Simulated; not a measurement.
# Neighbours in In₂O, shell by shell

In₂O, cubic, space group Fm3̄m (No. 225); a = 6.263 Å. This is the relaxed structure, by PBEsol.

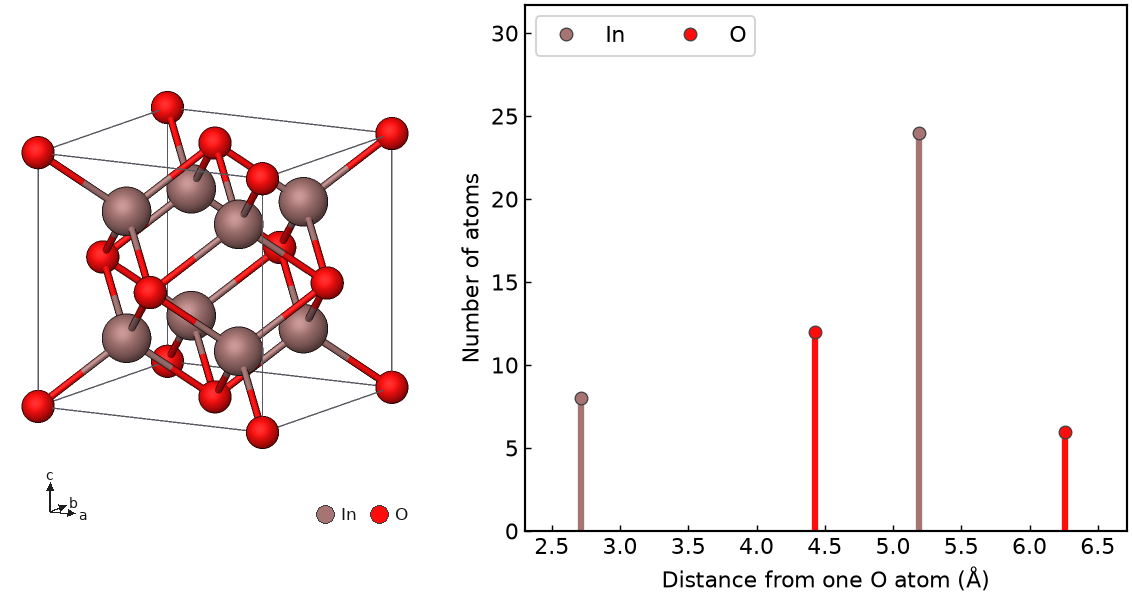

Counting outward from one O, the atoms come in shells: 8 In at 2.71 Å, 12 O at 4.43 Å, 24 In at 5.19 Å and 6 O at 6.26 Å. These are the distances at which a pair distribution function of the crystal peaks. The nearest other O atoms lie 4.43 Å away, 1.63 times as far as the first shell.

| distance (Å) | element | atoms |
| --- | --- | --- |
| 2.712 | In | 8 |
| 4.429 | O | 12 |
| 5.193 | In | 24 |
| 6.263 | O | 6 |

The structure was constructed for the calculation and doesn't come from an experiment.

Cost of the run (cell relaxation, PBEsol, In2O, 3 atoms, k-mesh 10×10×10, cutoff 420 eV): 10 s of wall time on 4 threads of Arm Neoverse V2, shared host.
